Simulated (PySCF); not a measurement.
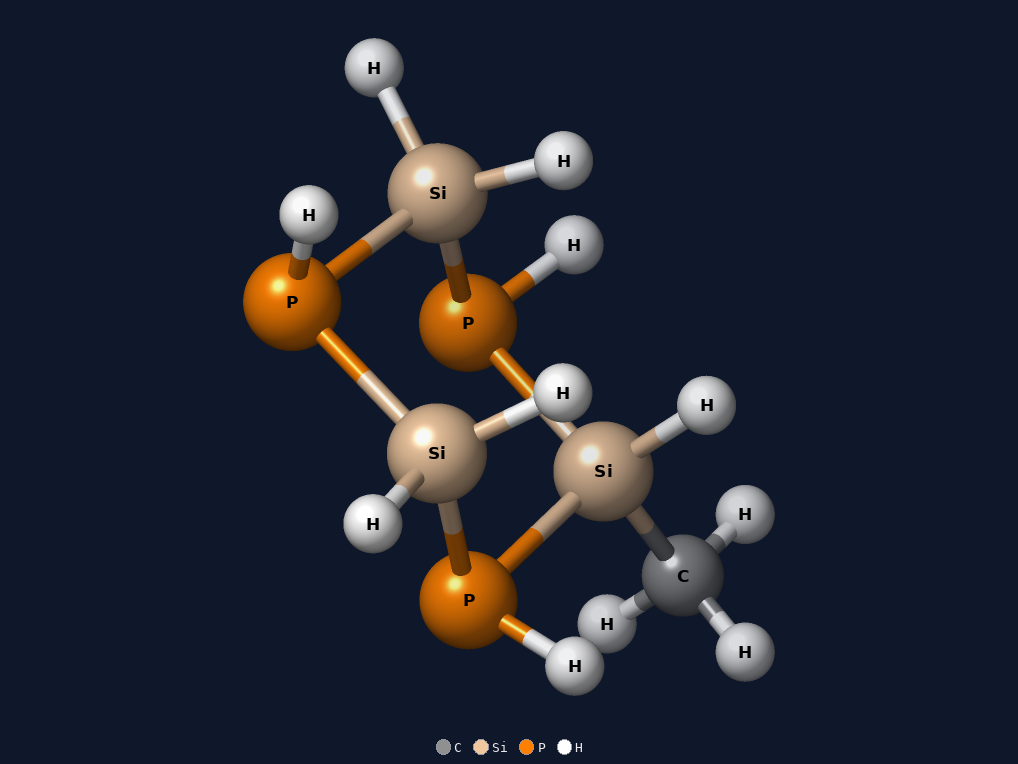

Computed geometry: PBE0-D3(BJ)/def2-SVP optimisation. No frequency run is at hand to confirm it as a minimum. Method: CAM-B3LYP/def2-SVPD in water (IEF-PCM) (PySCF 2.14.0). Excitations: vertical, linear response.

Question: Give the dipole moment at this level.

Answer: 3.32 D.

Question: What is the lowest vertical singlet excitation?

Answer: 5.98 eV.

Question: Give the brightest of the 6 lowest singlets at this level.

Answer: 6.41 eV.

Question: Estimate the HOMO energy (Kohn–Sham orbital).

Answer: −8.49 eV.

Timing: the TDDFT CAM-B3LYP/def2-SVPD run behind this (18 atoms in its input) took 66 s on one thread (processor not recorded).
